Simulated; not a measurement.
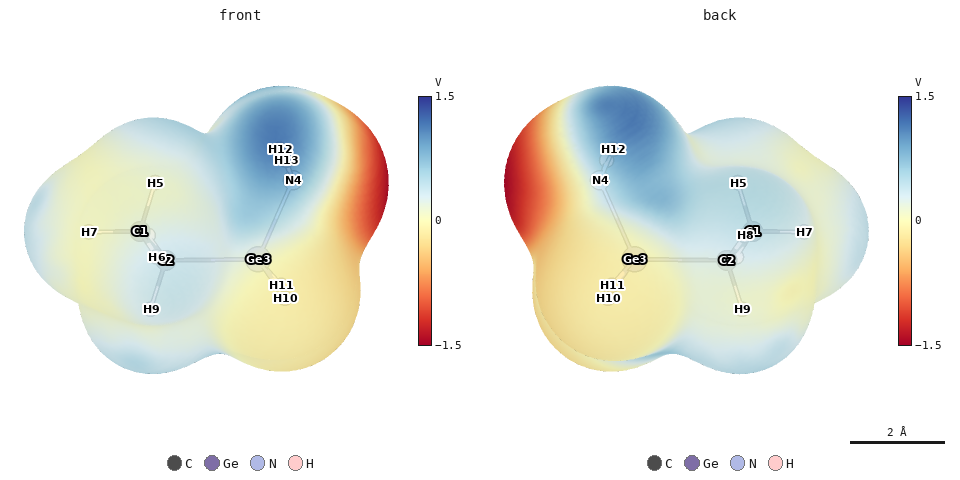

*C₂H₉GeN. The electrostatic potential painted on the density surface at 0.001 e/bohr³, seen from the front and from behind; the colour scale runs from red (negative) to blue (positive).*

Geometry: PBE0-D4/def2-TZVP.

Computed with RKS PBE0-D4/def2-TZVPP.

```yaml
atoms:
  - { symbol: C, position_ang: [-1.4283, -0.2626, 0.8215] }
  - { symbol: C, position_ang: [-0.2259, -1.0454, 0.3144] }
  - { symbol: Ge, position_ang: [1.2994, 0.1081, -0.1372] }
  - { symbol: N, position_ang: [0.9138, 1.4136, -1.3840] }
  - { symbol: H, position_ang: [-1.7749, 0.4607, 0.0780] }
  - { symbol: H, position_ang: [-1.1888, 0.2949, 1.7314] }
  - { symbol: H, position_ang: [-2.2715, -0.9188, 1.0536] }
  - { symbol: H, position_ang: [-0.4860, -1.6205, -0.5796] }
  - { symbol: H, position_ang: [0.1125, -1.7698, 1.0619] }
  - { symbol: H, position_ang: [1.7654, 0.8629, 1.1239] }
  - { symbol: H, position_ang: [2.4484, -0.7328, -0.7257] }
  - { symbol: H, position_ang: [0.5992, 1.0625, -2.2779] }
  - { symbol: H, position_ang: [0.2572, 2.1125, -1.0653] }
```

**Which sites attract a positive test charge, and which a negative one?**

A positive charge is drawn to the negative regions and a negative charge to the positive ones. The most negative region (about −1.4 V) lies over N4, the most positive (about +1.2 V) over H12 and H13. N4 is a likely acceptor of a hydrogen bond.

The PBE0-D4/def2-TZVPP single point behind this (13 atoms in its input) took 4 s of wall time on 4 threads of Arm Neoverse V1. Launch command: `dft run in.yaml --threads 4 --pin off --events-out ev --progress --plain --max-ram 10444MiB`. The host was shared, so the time is rough. The program was a development build.
